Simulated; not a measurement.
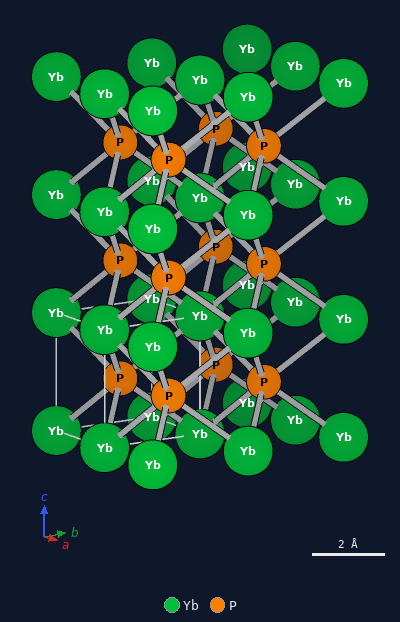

The structure (ball-and-stick view of the cell of the calculation, repeated 2 × 2 × 3, seen slightly off an axis). An atom can appear more than once, as a periodic image.

# Run report: YbP, single-point calculation (part 1 of 2)

The run: single-point calculation of YbP (2 atoms in the cell). Method and program: DFT, PBE, plane waves, PAW, spin-polarised.

The structure was built on a prototype by a generator; it need not be a known phase.

### What the program printed
```
Warning: output.forces, output.stress, relax.cell or npt_langevin: where a Kohn–Sham band that disperses or a degenerate level is filled in part under the method tetrahedron, the forces or the stress that this run publishes need not agree with its energy (scf.occupations.method in the input reference, under Limitations); prefer a smearing scheme for the forces or the stress
Warning: output.stress: scf.convergence.dr2_threshold = 1e-9 eV is looser than the 2e-10 eV advised for a printed stress (1e-10 eV for each atom of the cell: 2). What an SCF threshold leaves in a stress goes as its square root, and in the free energy as the threshold itself, and one threshold admits the most on a small cell: of the crystals measured, under no hybrid functional and no lock of the moments, on runs that ended without the residual-converged pass, on stresses that held no estimate of that error, the worst erred by over 100 MPa in a component at 1e-7 eV an atom and by under 5 at 1e-10. Set scf.convergence.dr2_threshold to 2e-10 eV or tighter. The threshold is an SCF's pass mark: one that does not reach it within its budget of iterations ends unconverged, or closes short of it on a stop that the run arms, and scf.convergence.dr2_threshold's page says what that costs each kind of run
the run goes by scf.lower_state_search full: where its kind and settings allow, a search for a lower-energy state can add stability tests and further SCF calculations, which can take many times as long as the SCF (see the manual's entry of the key); standard usually adds fewer, off none
Engine: dft, aarch64-unknown-linux-gnu
Pseudopotentials: kind: paw
Pseudopotential: Yb, paw, valence charge 24, recommended cutoff 420 eV (normal), Yb.paw
Pseudopotential: P, paw, valence charge 5, recommended cutoff 420 eV (normal), P.paw
Functional definition: PBE
  parameter kappa = 0.804
  parameter beta = 0.06672455060314922
  exchange = pbe_x(kappa = kappa, mu = beta*pi^2/3)
  correlation = pbe_c(beta = beta)
Crystal: 2 atoms, lattice volume = 47.425 Å³
Basis set: ecut = 420 eV, 911 PW (Γ), exchange–correlation on 60×60×48 points (8 copies of the dense FFT grid, shifted against one another)
Bands: 19, of which v1, the nominal top of the filled ones, is band 15 counted from 1 (14 counted from 0)
Symmetry: 12 space group operations
Space group: P-6m2 (ITA 187), of the structure as read, at distance tolerance 3.6e-5 Å
Magnetic group: BNS 187.209 (UNI 1439), of the structure as read, at distance tolerance 3.6e-5 Å
k-points: 84 of 1000 (time reversal used)
Non-local potential: Yb, projectors of the file, l = 0: 3, l = 1: 2, l = 2: 2, l = 3: 3
Non-local potential: P, projectors of the file, l = 0: 2, l = 1: 2, l = 2: 2
PAW form: soft (Blöchl's): semilocal exchange-correlation on the pseudo side does not see the compensation charge
PAW one-centre angular grid: Yb, 590 points (default); XC on 64 Gauss nodes
PAW one-centre angular grid: P, 110 points (default); XC on 64 Gauss nodes
Initial density: superposition of atomic densities (chi_scale 0.1, normalization cell)
Starting moments: Σ|m| = 1 μB on 1 of 2 sites
Initial wavefunctions: pseudopotential atomic-orbital guess
Functional: x = pbe(κ = 0.804, μ = 0.2195149727645171), c = pbe(β = 0.06672455060314922)
SCF iter   1: F=—  HF=-14553.567071 eV  |F-HF|=—  |Δ(HF+E_count)|=         —  Δρ=8.15e-2 (↑8.15e-2 ↓4.38e-2)  dr2=8.57e0  dr2_m=2.07e-1  M=-1.003 μB ∫|m|=1.011 μB  β_m=1.00  ethr=3.10e-3  ⟨swp⟩=5.6  Hψ=16248  notcnv=0
preconditioner: auto → none  [metal: no gap  n_scr=8 (ndim 8)  ℏωp=28.0 eV  f_vac=0.000  sad-step TF]
SCF iter   2: F=—  HF=-14554.034511 eV  |F-HF|=—  |Δ(HF+E_count)|=   4.67e-1  Δρ=1.17e-1 (↑1.17e-1 ↓2.31e-2)  dr2=3.91e0  dr2_m=1.95e0  M=-0.060 μB ∫|m|=0.093 μB  β_m=0.30  ethr=3.10e-3  ⟨swp⟩=4.2  Hψ=11139  notcnv=0  defer=38
SCF iter   3: F=—  HF=-14552.669869 eV  |F-HF|=—  |Δ(HF+E_count)|=    1.36e0  Δρ=3.03e-2 (↑1.21e-2 ↓3.03e-2)  dr2=9.65e-1  dr2_m=4.91e-2  M=-0.546 μB ∫|m|=0.560 μB  β_m=0.30  ethr=3.10e-3  ⟨swp⟩=5.0  Hψ=12094  notcnv=0  defer=50
SCF iter   4: F=—  HF=-14552.584435 eV  |F-HF|=—  |Δ(HF+E_count)|=   8.54e-2  Δρ=2.77e-2 (↑2.77e-2 ↓1.99e-2)  dr2=5.33e-2  dr2_m=2.39e-1  M=-0.354 μB ∫|m|=0.369 μB  β_m=0.30  ethr=3.10e-3  ⟨swp⟩=2.1  Hψ=5205  notcnv=0  defer=37
SCF iter   5: F=—  HF=-14552.612081 eV  |F-HF|=—  |Δ(HF+E_count)|=   2.76e-2  Δρ=2.36e-2 (↑2.36e-2 ↓1.42e-2)  dr2=3.96e-2  dr2_m=1.55e-1  M=-0.326 μB ∫|m|=0.339 μB  β_m=0.30  ethr=1.84e-4  ⟨swp⟩=2.3  Hψ=6903  notcnv=0  defer=37
SCF iter   6: F=—  HF=-14552.623961 eV  |F-HF|=—  |Δ(HF+E_count)|=   1.19e-2  Δρ=2.03e-2 (↑2.03e-2 ↓1.02e-2)  dr2=4.69e-2  dr2_m=1.00e-1  M=-0.300 μB ∫|m|=0.312 μB  β_m=0.30  ethr=1.37e-4  ⟨swp⟩=1.0  Hψ=3160  notcnv=0  defer=37
SCF iter   7: F=—  HF=-14552.624263 eV  |F-HF|=—  |Δ(HF+E_count)|=   3.02e-4  Δρ=1.12e-2 (↑1.12e-2 ↓8.56e-3)  dr2=3.79e-3  dr2_m=4.23e-2  M=-0.308 μB ∫|m|=0.320 μB  β_m=0.30  ethr=1.37e-4  ⟨swp⟩=2.1  Hψ=4095  notcnv=0  defer=37
SCF iter   8: F=—  HF=-14552.626999 eV  |F-HF|=—  |Δ(HF+E_count)|=   2.74e-3  Δρ=8.93e-3 (↑8.93e-3 ↓6.69e-3)  dr2=2.76e-3  dr2_m=2.65e-2  M=-0.296 μB ∫|m|=0.308 μB  β_m=0.30  ethr=1.31e-5  ⟨swp⟩=2.2  Hψ=4957  notcnv=0  defer=37
SCF iter   9: F=—  HF=-14552.628074 eV  |F-HF|=—  |Δ(HF+E_count)|=   1.08e-3  Δρ=6.26e-3 (↑2.20e-3 ↓6.26e-3)  dr2=7.61e-3  dr2_m=7.68e-3  M=-0.311 μB ∫|m|=0.324 μB  β_m=1.00  ethr=9.50e-6  ⟨swp⟩=3.2  Hψ=6530  notcnv=0  defer=37
SCF iter  10: F=—  HF=-14552.629229 eV  |F-HF|=—  |Δ(HF+E_count)|=   1.15e-3  Δρ=2.02e-3 (↑1.45e-3 ↓2.02e-3)  dr2=1.39e-4  dr2_m=1.31e-3  M=-0.291 μB ∫|m|=0.304 μB  β_m=0.30  ethr=9.50e-6  ⟨swp⟩=2.5  Hψ=7776  notcnv=0  defer=35
SCF iter  11: F=—  HF=-14552.629792 eV  |F-HF|=—  |Δ(HF+E_count)|=   5.63e-4  Δρ=1.94e-3 (↑1.35e-3 ↓1.94e-3)  dr2=1.52e-4  dr2_m=1.18e-3  M=-0.285 μB ∫|m|=0.297 μB  β_m=0.30  ethr=4.80e-7  ⟨swp⟩=2.1  Hψ=5747  notcnv=0  defer=35
Mixer restart at iter 11: flushing history
spin-set hold released at iteration 11 (site moments contracting): the magnetisation degrees of freedom join the quasi-Newton model from the next iteration; the mixer history was flushed
SCF iter  12: F=—  HF=-14552.630504 eV  |F-HF|=—  |Δ(HF+E_count)|=   7.11e-4  Δρ=2.90e-3 (↑2.90e-3 ↓1.48e-3)  dr2=1.02e-3  dr2_m=2.07e-3  M=-0.271 μB ∫|m|=0.282 μB  β_m=0.65  ethr=4.80e-7  ⟨swp⟩=3.4  Hψ=7122  notcnv=0  defer=35
SCF iter  13: F=—  HF=-14552.633751 eV  |F-HF|=—  |Δ(HF+E_count)|=   3.25e-3  Δρ=5.30e-3 (↑5.30e-3 ↓2.94e-3)  dr2=3.13e-2  dr2_m=6.28e-4  M=-0.294 μB ∫|m|=0.307 μB  β_m=0.07  ethr=4.80e-7  ⟨swp⟩=4.7  Hψ=9274  notcnv=0  defer=35  recentre
SCF iter  14: F=—  HF=-14552.630492 eV  |F-HF|=—  |Δ(HF+E_count)|=   3.26e-3  Δρ=1.67e-3 (↑9.13e-4 ↓1.67e-3)  dr2=2.69e-4  dr2_m=7.22e-4  M=-0.274 μB ∫|m|=0.286 μB  β_m=0.21  ethr=4.80e-7  ⟨swp⟩=4.1  Hψ=9700  notcnv=0  defer=35
SCF iter  15: F=—  HF=-14552.631419 eV  |F-HF|=—  |Δ(HF+E_count)|=   9.26e-4  Δρ=8.79e-4 (↑3.35e-4 ↓8.79e-4)  dr2=1.50e-4  dr2_m=1.58e-4  M=-0.252 μB ∫|m|=0.262 μB  β_m=0.39  ethr=4.80e-7  ⟨swp⟩=2.8  Hψ=6232  notcnv=0  defer=34
SCF iter  16: F=—  HF=-14552.632069 eV  |F-HF|=—  |Δ(HF+E_count)|=   6.50e-4  Δρ=2.46e-4 (↑1.06e-4 ↓2.46e-4)  dr2=9.73e-6  dr2_m=1.33e-5  M=-0.227 μB ∫|m|=0.236 μB  β_m=0.58  ethr=4.80e-7  ⟨swp⟩=2.7  Hψ=5253  notcnv=0  defer=34
SCF iter  17: F=—  HF=-14552.632186 eV  |F-HF|=—  |Δ(HF+E_count)|=   1.18e-4  Δρ=5.31e-5 (↑2.51e-5 ↓5.31e-5)  dr2=1.66e-6  dr2_m=3.13e-7  M=-0.221 μB ∫|m|=0.230 μB  β_m=0.76  ethr=3.35e-8  ⟨swp⟩=2.9  Hψ=6441  notcnv=0  defer=34
SCF iter  18: F=—  HF=-14552.632211 eV  |F-HF|=—  |Δ(HF+E_count)|=   2.53e-5  Δρ=9.49e-6 (↑9.49e-6 ↓7.58e-6)  dr2=5.97e-8  dr2_m=1.27e-8  M=-0.220 μB ∫|m|=0.228 μB  β_m=0.82  ethr=5.73e-9  ⟨swp⟩=2.9  Hψ=6500  notcnv=0  defer=34
SCF iter  19: F=—  HF=-14552.632212 eV  |F-HF|=—  |Δ(HF+E_count)|=   3.32e-7  Δρ=4.55e-6 (↑4.55e-6 ↓4.30e-6)  dr2=4.55e-8  dr2_m=1.31e-9  M=-0.220 μB ∫|m|=0.228 μB  β_m=0.70  ethr=2.06e-10  ⟨swp⟩=3.2  Hψ=7286  notcnv=0  defer=34
SCF iter  20: F=—  HF=-14552.632211 eV  |F-HF|=—  |Δ(HF+E_count)|=   1.21e-6  Δρ=2.00e-6 (↑1.28e-6 ↓2.00e-6)  dr2=4.11e-10  dr2_m=1.11e-9  M=-0.220 μB ∫|m|=0.228 μB  β_m=0.85  ethr=3.45e-12  ⟨swp⟩=8.5  Hψ=24480  notcnv=0
iter 21 met the thresholds in force, and the SCF goes on: an eigenvalue changes by 27.22 meV, over its tolerance of 1.00 meV (output.eigenvalues, Limitations)
SCF iter  21: F=-14552.632212 eV  HF=-14552.632212 eV  |F-HF|=2.55e-10  |Δ(HF+E_count)|=   1.91e-6  Δρ=3.65e-7 (↑3.65e-7 ↓3.42e-7)  dr2=2.47e-10  dr2_m=7.32e-12  M=-0.220 μB ∫|m|=0.228 μB  β_m=0.92  ethr=1.42e-12  ⟨swp⟩=7.8  Hψ=19756  notcnv=0
SCF iter  22: F=-14552.632212 eV  HF=-14552.632212 eV  |F-HF|=1.64e-11  |Δ(HF+E_count)|=   1.82e-8  Δρ=1.58e-7 (↑8.95e-8 ↓1.58e-7)  dr2=1.68e-11  dr2_m=2.83e-12  M=-0.220 μB ∫|m|=0.228 μB  ethr=1.00e-12  ⟨swp⟩=5.6  Hψ=19849  notcnv=0
SCF 1 converged in 22 iterations: F = -14552.632212 eV  dr2 = 1.68e-11
  greatest PAW one-centre occupation: 0.997 electrons in one spin orbital (limit 2), on the Yb atom at site 0 (counted from 0), in its partial waves of l = 0
```

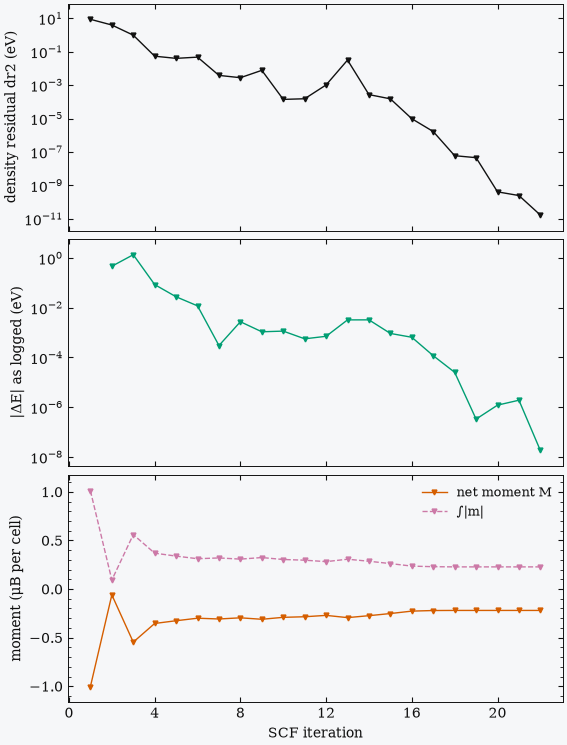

Convergence of the self-consistent field: density residual dr2, size of the energy change and magnetic moment against the SCF iteration. The residual falls unevenly and jumps up by a factor of two or more 3 times on the way down. The net moment goes from −1.0 to −0.2 μB per cell.

```
nothing was settled outside the run's symmetry: nothing can read such an SCF under this deck's method. The result stands under that symmetry, and whether a lower state lies outside it is not known beyond what `following` tells
WARN: this state was not checked for a lower one beside it: the run's test of it (scf.lower_state_search) did not read this close as a whole: no probe does on that ground (fill_not_monotonic)
SCF converged after 22 iterations
an eigenvalue changed by more than its tolerance at an iteration that met the thresholds in force, so the SCF went on 1 time: the last check found none over its tolerance
Magnetization: -0.2197 μB (14.3902 up, 14.6098 down)
Absolute magnetization: 0.2282 μB (∫|ρ↑−ρ↓|, with the PAW one-centre terms)
Spin contamination: 0.0118 ħ² per cell (⟨S²⟩ above its minimum at these occupations)
Per-site moments (μB) at R_I (Å): [(-0.1914492387065699, 1.185087789427751), (-0.020173212069967493, 1.185087789427751)]
Free energy (F): -14552.632212 eV
Harris-Foulkes:  -14552.632212 eV  (|F-HF|=1.64e-11)
Internal energy: -14552.632085 eV  (E = F + TS)
E sigma→0 (E₀):  -14552.632212 eV
Entropy (-TS):   -0.000127 eV (-0.064 meV/atom)
Fermi energy:    10.331635 eV
--- Per-component energies (eV) ---
  E_band       = 23.820851
  E_kinetic    = 430.568535
  E_local      = -6530.489410  (includes V_loc(G=0)·N_el)
  E_nonlocal   = 569.377602
  E_hartree    = 2850.036715
  E_xc         = -228.212716
  E_vxc        = -268.594345  (∫ρ·V_xc dr)
  E_paw        = -7914.883853  (= ΣΔE_a)
  E_vpaw       = 122.885393  (= ΣTr[D̂ρ^β])
  E_aug_tail   = 0.000006  (compensation charges beyond the density's cutoff)
  E_ewald      = -3729.028965
  E_smearing   = -0.000127  (= −TS)
  E_closure    = -0.000000  (closes the sum)
  Σ components = -14552.632212   (vs F -14552.632212, Δ=0.00e0)
```

Run time: the run behind this (2 atoms in its input) took 20 s of wall time on 2 threads of Arm Neoverse V2, with a peak memory of 0.44 GiB. The command was `dft run input.yaml --threads 2 --pin off --max-ram 2662MiB --backend cpu --events-out ev --progress --plain --runs-dir out`. The host was shared, and the program was a development build.
